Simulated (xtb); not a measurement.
C₃H₅F₂ (charge +1): property calculation

- system: C₃H₅F₂, charge +1
- method: GFN2-xTB (xtb 6.7.1)

The geometry is that of the parent species in another charge or spin state. The geometry comes from this level: GFN2-xTB.

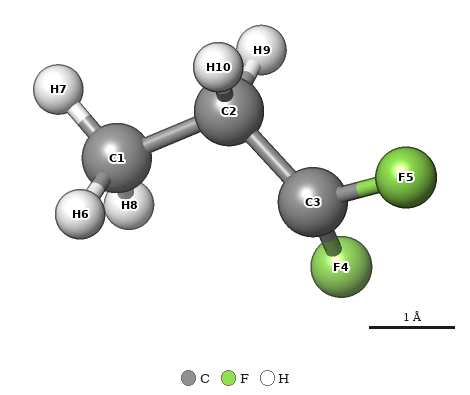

Figure 1. The structure as given in the input (ball-and-stick view, seen at a tilt; atoms are numbered from 1 in the order of the input).

### Input file (in.coord)
```
$coord angs
    -0.3359600     0.1242400     1.1569000  C
     0.1593800     0.4876400    -0.2413400  C
     0.4565400    -0.7233200    -1.0444300  C
    -0.5343600    -1.6005600    -1.2652500  F
     1.1661400    -0.5706300    -2.1747800  F
     0.4318900    -0.4160300     1.7042200  H
    -0.5874600     1.0259400     1.7079000  H
    -1.2219300    -0.5028100     1.0935200  H
    -0.6078300     1.0938200    -0.7480200  H
     1.0736000     1.0817200    -0.1887400  H
$end
```

Hardware: 1 thread of Arm Neoverse V1, 24 GiB of memory available, shared host.

Launch command:
```bash
xtb --chrg 1 --gfn2 --cma --acc 0.01 --lmo -- in.coord | tee run.log
```

### The program's output
```
* xtb version 6.7.1
   ID    Z sym.   atoms
    1    6 C      1-3
    2    9 F      4, 5
    3    1 H      6-10

           -------------------------------------------------
          |                Calculation Setup                |
           -------------------------------------------------

          program call               : xtb --chrg 1 --gfn2 --cma --acc 0.01 --lmo -- in.coord
          coordinate file            : in.coord
          omp threads                :                     1

           -------------------------------------------------
          |                 G F N 2 - x T B                 |
           -------------------------------------------------

      * Hamiltonian:
        H0-scaling (s, p, d)           1.850000    2.230000    2.230000
        zeta-weighting                 0.500000
      * Dispersion:
        s8                             2.700000
        a1                             0.520000
        a2                             5.000000
        s9                             5.000000
      * Repulsion:
        kExp                           1.500000    1.000000
        rExp                           1.000000
      * Coulomb:
        alpha                          2.000000
        third order                    shell-resolved
        anisotropic                    true
        a3                             3.000000
        a5                             4.000000
        cn-shift                       1.200000
        cn-exp                         4.000000
        max-rad                        5.000000

          ...................................................
          :                      SETUP                      :
          :.................................................:
          :  # basis functions                  25          :
          :  # atomic orbitals                  25          :
          :  # shells                           15          :
          :  # electrons                        30          :
          :  max. iterations                   250          :
          :  Hamiltonian                  GFN2-xTB          :
          :  restarted?                      false          :
          :  GBSA solvation                  false          :
          :  PC potential                    false          :
          :  electronic temp.          300.0000000     K    :
          :  accuracy                    0.0100000          :
          :  -> integral cutoff          0.4500000E+02      :
          :  -> integral neglect         0.1000000E-09      :
          :  -> SCF convergence          0.1000000E-07 Eh   :
          :  -> wf. convergence          0.1000000E-05 e    :
          :  Broyden damping             0.4000000          :
          :  net charge                          1          :
          :  unpaired electrons                  0          :
          ...................................................

 iter      E             dE          RMSdq      gap      omega  full diag
   1    -17.9030338 -0.179030E+02  0.460E+00    3.98       0.0  T
   2    -17.9671230 -0.640892E-01  0.252E+00    1.03       1.0  T
   3    -17.9974278 -0.303048E-01  0.183E+00    1.70       1.0  T
   4    -17.9804234  0.170044E-01  0.166E+00    0.59       1.0  T
   5    -18.0069391 -0.265157E-01  0.388E-01    0.91       1.0  T
   6    -18.0074462 -0.507114E-03  0.236E-01    0.89       1.0  T
   7    -18.0077994 -0.353174E-03  0.116E-01    1.05       1.0  T
   8    -18.0078973 -0.979293E-04  0.440E-02    1.03       1.0  T
   9    -18.0079098 -0.125398E-04  0.115E-02    1.02       2.7  T
  10    -18.0079098  0.398771E-07  0.104E-02    1.02       3.0  T
  11    -18.0079105 -0.729414E-06  0.401E-03    1.01       7.9  T
  12    -18.0079106 -0.730537E-07  0.243E-03    1.01      13.0  T
  13    -18.0079106 -0.384076E-07  0.922E-04    1.01      34.3  T
  14    -18.0079106 -0.624810E-08  0.165E-04    1.01     192.1  T
  15    -18.0079106 -0.175632E-09  0.687E-05    1.01     460.6  T
  16    -18.0079106 -0.392788E-10  0.155E-06    1.01   20460.2  T
  17    -18.0079106 -0.248690E-13  0.283E-07    1.01  100000.0  T

   *** convergence criteria satisfied after 17 iterations ***

         #    Occupation            Energy/Eh            Energy/eV
      -------------------------------------------------------------
         1        2.0000           -1.1248848             -30.6097
       ...           ...                  ...                  ...
         9        2.0000           -0.7917409             -21.5444
        10        2.0000           -0.7838871             -21.3307
        11        2.0000           -0.7742694             -21.0689
        12        2.0000           -0.7560643             -20.5736
        13        2.0000           -0.7171104             -19.5136
        14        2.0000           -0.6753881             -18.3782
        15        2.0000           -0.6698426             -18.2273 (HOMO)
        16                         -0.6326215             -17.2145 (LUMO)
        17                         -0.2332623              -6.3474
        18                         -0.2160112              -5.8780
        19                         -0.1158165              -3.1515
        20                         -0.0921982              -2.5088
       ...                                ...                  ...
        25                          0.0576509               1.5688
      -------------------------------------------------------------
                  HL-Gap            0.0372211 Eh            1.0128 eV
             Fermi-level           -0.6512307 Eh          -17.7209 eV

 localization/xTB-IFF output generation
 averaging CT terms over            2  occ. levels
 averaging CT terms over            1  virt. levels
 dipole moment (au) with gauge at origin
     X       Y       Z
  -1.8040  -0.3796  -0.1022  total (Debye):    4.693
cpu  time for init local
 initialization of trafo matrix to unity

 converged in     21 iterations, threshold :   0.99657309D-06
 lmo centers(Z=2) and atoms on file <lmocent.coord>
 LMO Fii/eV  ncent    charge center   contributions...
    1 pi    -25.67   1.79  -4.44055   1.60876   0.34864    4  F :  0.67    3  C :  0.33
    2 pi    -25.57   1.77  -5.29021  -1.07541   0.59259    5  F :  0.68    3  C :  0.32
    3 LP    -24.26   1.02  -3.53931   3.58841  -0.27438    4  F :  0.99
    4 LP    -24.21   1.02  -5.68110  -3.28383   0.34110    5  F :  0.99
    5 LP    -24.07   1.02  -7.50094  -0.89760   0.19052    5  F :  0.99
    6 LP    -24.07   1.02  -6.38723   2.66980  -0.09289    4  F :  0.99
    7 pi    -24.06   1.42  -5.49407  -1.27721  -0.25139    5  F :  0.82    3  C :  0.17
    8 pi    -24.04   1.40  -4.55723   1.78335  -0.53226    4  F :  0.83    3  C :  0.17
    9 sigma -23.81   1.90  -2.77471  -0.40491   0.17540    3  C :  0.61    2  C :  0.40
   10 delpi -21.71   2.52  -1.87019  -0.72830  -1.43886    2  C :  0.50    9  H :  0.36    3  C :  0.13
   11 sigma -21.61   2.01  -0.53143  -0.09219  -0.04229    2  C :  0.56    1  C :  0.42
   12 sigma -21.11   2.03  -1.33058  -2.04218  -0.09408    2  C :  0.56   10  H :  0.42
   13 sigma -19.51   2.06   0.55401   0.72918   1.79696    1  C :  0.54    6  H :  0.44
   14 sigma -19.40   1.97   0.44371   2.02665   0.16434    1  C :  0.55    8  H :  0.45
   15 sigma -19.37   1.96   1.77834   0.40078   0.07343    1  C :  0.56    7  H :  0.44
 starting deloc pi regularization ...
 thr    2.2000000000000002      # pi deloc LMO           5
 files:
 coordprot.0/xtbscreen.xyz/xtblmoinfo/lmocent.coord
 with protonation site input, xtbdock and
 LMO center info written

 SCC (total)                   0 d,  0 h,  0 min,  0.007 sec
 SCC setup                      ...        0 min,  0.000 sec (  1.109%)
 Dispersion                     ...        0 min,  0.000 sec (  0.652%)
 classical contributions        ...        0 min,  0.000 sec (  0.126%)
 integral evaluation            ...        0 min,  0.000 sec (  7.229%)
 iterations                     ...        0 min,  0.003 sec ( 50.256%)
 molecular gradient             ...        0 min,  0.001 sec ( 15.888%)
 printout                       ...        0 min,  0.002 sec ( 24.464%)

         :::::::::::::::::::::::::::::::::::::::::::::::::::::
         ::                     SUMMARY                     ::
         :::::::::::::::::::::::::::::::::::::::::::::::::::::
         :: total energy             -17.870973771934 Eh    ::
         :: gradient norm              0.139787946646 Eh/a0 ::
         :: HOMO-LUMO gap              1.012836332334 eV    ::
         ::.................................................::
         :: SCC energy               -18.007909116750 Eh    ::
         :: -> isotropic ES            0.138102770032 Eh    ::
         :: -> anisotropic ES         -0.006474604098 Eh    ::
         :: -> anisotropic XC         -0.000056434581 Eh    ::
         :: -> dispersion             -0.003262019859 Eh    ::
         :: repulsion energy           0.136935344816 Eh    ::
         :: add. restraining           0.000000000000 Eh    ::
         :: total charge               1.000000000018 e     ::
         :::::::::::::::::::::::::::::::::::::::::::::::::::::

           -------------------------------------------------
          |                Property Printout                |
           -------------------------------------------------

    * Orbital Energies and Occupations

         #    Occupation            Energy/Eh            Energy/eV
      -------------------------------------------------------------
         1        2.0000           -1.1248848             -30.6097
       ...           ...                  ...                  ...
         3        2.0000           -0.9383980             -25.5351
         4        2.0000           -0.8861431             -24.1132
         5        2.0000           -0.8616638             -23.4471
         6        2.0000           -0.8543172             -23.2472
         7        2.0000           -0.8354924             -22.7349
         8        2.0000           -0.8004650             -21.7818
         9        2.0000           -0.7917409             -21.5444
        10        2.0000           -0.7838871             -21.3307
        11        2.0000           -0.7742694             -21.0689
        12        2.0000           -0.7560643             -20.5736
        13        2.0000           -0.7171104             -19.5136
        14        2.0000           -0.6753881             -18.3782
        15        2.0000           -0.6698426             -18.2273 (HOMO)
        16                         -0.6326215             -17.2145 (LUMO)
        17                         -0.2332623              -6.3474
        18                         -0.2160112              -5.8780
        19                         -0.1158165              -3.1515
        20                         -0.0921982              -2.5088
        21                         -0.0669507              -1.8218
        22                         -0.0388198              -1.0563
        23                         -0.0187753              -0.5109
        24                          0.0443832               1.2077
        25                          0.0576509               1.5688
      -------------------------------------------------------------
                  HL-Gap            0.0372211 Eh            1.0128 eV
             Fermi-level           -0.6512307 Eh          -17.7209 eV

     #   Z          covCN         q      C6AA      α(0)
     1   6          3.754    -0.138    23.218     6.871
     2   6          3.801    -0.075    21.936     6.668
     3   6          2.550     0.397    20.360     7.375
     4   9          0.786    -0.003     9.385     3.619
     5   9          0.786    -0.007     9.418     3.625
     6   1          0.925     0.136     1.492     1.910
     7   1          0.925     0.129     1.546     1.944
     8   1          0.925     0.115     1.656     2.012
     9   1          0.923     0.268     0.812     1.409
    10   1          0.924     0.179     1.212     1.722

 Mol. C6AA /au·bohr⁶  :        662.479241
 Mol. C8AA /au·bohr⁸  :      14416.085474
 Mol. α(0) /au        :         37.155579

Wiberg/Mayer (AO) data.
largest (>0.10) Wiberg bond orders for each atom

 ---------------------------------------------------------------------------
     #   Z sym  total        # sym  WBO       # sym  WBO       # sym  WBO
 ---------------------------------------------------------------------------
     1   6      3.944 --     2      0.986     7      0.968     8      0.968
                             6      0.926
     2   6      3.929 --     3      1.170     1      0.986    10      0.918
                             9      0.740
     3   6      3.784 --     4      1.195     5      1.191     2      1.170
                             9      0.105
     4   9      1.421 --     3      1.195
     5   9      1.420 --     3      1.191
     6   1      0.982 --     1      0.926
     7   1      0.983 --     1      0.968
     8   1      0.987 --     1      0.968
     9   1      0.928 --     2      0.740     3      0.105
    10   1      0.968 --     2      0.918
 ---------------------------------------------------------------------------

Topologies differ in total number of bonds
Writing topology from bond orders to xtbtopo.mol

molecular dipole:
                 x           y           z       tot (Debye)
 q only:       -1.634      -0.349      -0.209
   full:       -1.804      -0.380      -0.102       4.693
molecular quadrupole (traceless):
                xx          xy          yy          xz          yz          zz
 q only:        4.839       1.495      -2.609       0.539       1.002      -2.231
  q+dip:        4.325       0.572      -3.784      -0.956       0.972      -0.541
   full:        4.202       0.975      -3.935      -0.670       1.141      -0.267

           -------------------------------------------------
          | TOTAL ENERGY              -17.870973771934 Eh   |
          | GRADIENT NORM               0.139787946646 Eh/α |
          | HOMO-LUMO GAP               1.012836332334 eV   |
           -------------------------------------------------

------------------------------------------------------------------------
------------------------------------------------------------------------
 total:
 *  cpu-time:     0 d,  0 h,  0 min,  0.015 sec
 * ratio c/w:     1.000 speedup
 SCF:
 *  cpu-time:     0 d,  0 h,  0 min,  0.007 sec
 * ratio c/w:     1.000 speedup
```

### File xtblmoinfo
```
10
 6        0.6622532561        0.8104482538        0.5330845284 -0.1381819126E+00
 6       -1.4500620650       -0.8828309700       -0.4671280540 -0.7515589297E-01
 6       -3.9662213880       -0.0106637334        0.4066411641  0.3966374427E+00
 9       -4.7082858510        2.3345261830       -0.2082044535 -0.2636903868E-02
 9       -5.9317158429       -1.5957510716        0.1450113918 -0.6552208772E-02
 1        0.7242305705        0.7470485774        2.5848461340  0.1357668467E+00
 1        2.4732166452        0.1809512758       -0.2001972613  0.1285825223E+00
 1        0.3571060761        2.7561318334       -0.0523558950  0.1148147542E+00
 1       -1.3870158710       -0.8899805139       -2.5472544366  0.2677788529E+00
 1       -1.2040849362       -2.8263768702        0.1786537162  0.1789464995E+00
   16    1.84636470   -0.63262152   -0.67261531  -18.00791065
 3       -4.4405522346        1.6087564230        0.3486427069
 3       -5.2902088165       -1.0754100084        0.5925891399
 2       -4.3429818153        2.7263658047       -0.2288829237
 2       -5.8533992767       -2.1232748032        0.2062897533
 2       -6.4220967293       -1.3775776625        0.1592315435
 2       -5.2329549789        2.4392981529       -0.1721687019
 3       -5.4940676689       -1.2772054672       -0.2513915896
 3       -4.5572304726        1.7833473682       -0.5322557092
 4       -1.8701885939       -0.7283006310       -1.4388622046
 1       -0.5314301252       -0.0921925232       -0.0422903523
 1       -1.3305751085       -2.0421774387       -0.0940805450
 1        0.5540090799        0.7291765213        1.7969614267
 1        0.4437123239        2.0266482830        0.1643447876
 1        1.7783446312        0.4007791579        0.0734335780
 3       -2.7240192890       -0.9925239682       -0.1796689928
 2       -1.6523573399       -1.5911980867        0.1068204939
  0.477524  0.030469  0.035234  0.010426  0.011972  0.120803  0.139882  0.134038  0.010640  0.029011
  0.026027  0.068914  0.537340  0.123522  0.122703  0.017368  0.000302  0.002303  0.094045  0.007476
```

### Standard error
```
normal termination of xtb
```

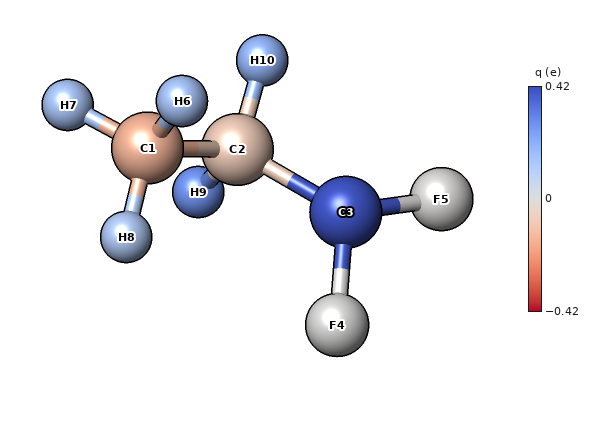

Figure 2. Mulliken charges, as the colour of each atom (ball-and-stick view, seen at a tilt; atoms are numbered from 1 in the order of the input). By element: C −0.14 to +0.40, F −0.01 to 0.00 and H +0.11 to +0.27 e.

### Summary

- outcome: converged
- electrons treated: 30
- total energy: −17.870974 hartree
- dispersion energy: −0.003262 hartree
- basis functions: 25
- HOMO: −18.23 eV
- LUMO: −17.21 eV
- peak memory: 0.073 GiB

### Notes

Settings chosen away from the usual ones: method = gfn2-xtb; task = lmo; x = {"accuracy": 0.01}; partner = cation.
